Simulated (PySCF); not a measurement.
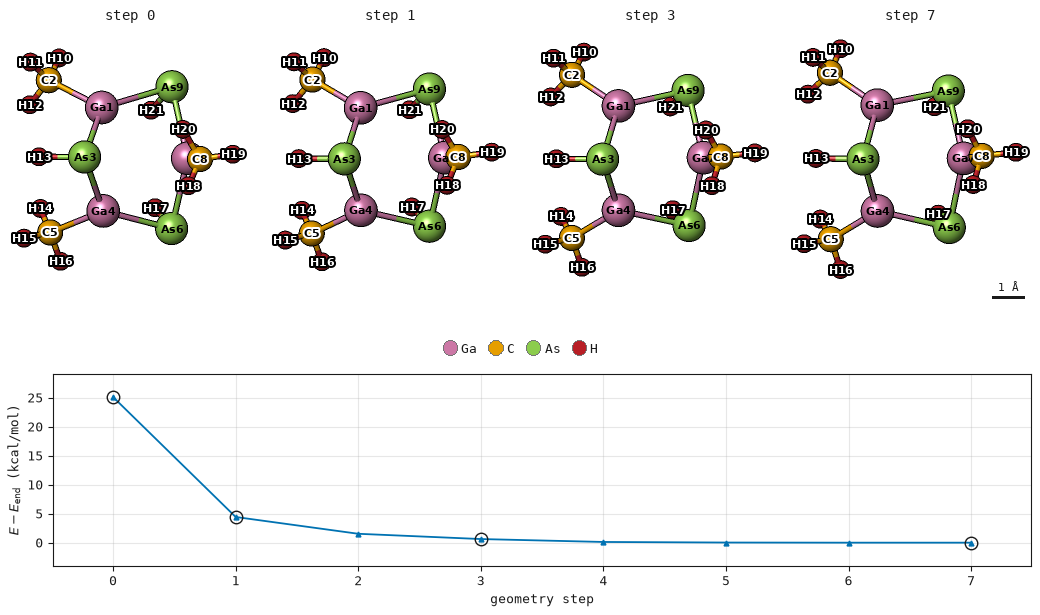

Frames of a relaxation of C$_{3}$H$_{12}$As$_{3}$Ga$_{3}$, marked on the history of the run. Style: ball-and-stick. Shown at a tilt.

The start comes from GFN2-xTB. Its atoms were then displaced at random by about 0.03 Å.

Theory: PySCF, PBE0-D3(BJ)/def2-SVP geometry optimisation, gas phase. 

Q: Describe the path.

A: The energy falls by 25.1 kcal/mol in 7 geometry steps. The largest move after the best rigid fit is that of H14, 0.35 Å. By element the largest moves are H 0.35 Å, As 0.30 Å, Ga 0.27 Å, C 0.25 Å. Near-neighbour distances that change, for instance: As3–Ga7 3.784 → 3.519 Å, Ga1–C2 2.149 → 1.971 Å, Ga1–As9 2.600 → 2.434 Å, As3–Ga4 2.567 → 2.425 Å. Bond angles that change, for instance: As3–Ga1–As9 132.7° → 121.3°, As3–Ga4–As6 130.1° → 120.3°, Ga7–As9–H21 88.2° → 97.6°. Cost: 4.5 min on 2 threads of AMD EPYC 9R45 96-Core Processor (shared host). From step 0 to 1: H10 moves most (0.17 Å), energy −20.7 kcal/mol. From step 1 to 3: H12 moves most (0.23 Å), energy −3.80 kcal/mol. From step 3 to 7: H17 moves most (0.23 Å), energy −0.62 kcal/mol.

```tsv
step	E − E(0), kcal/mol
0	0.00
1	-20.68
2	-23.58
3	-24.49
4	-24.99
5	-25.09
6	-25.11
7	-25.11
```
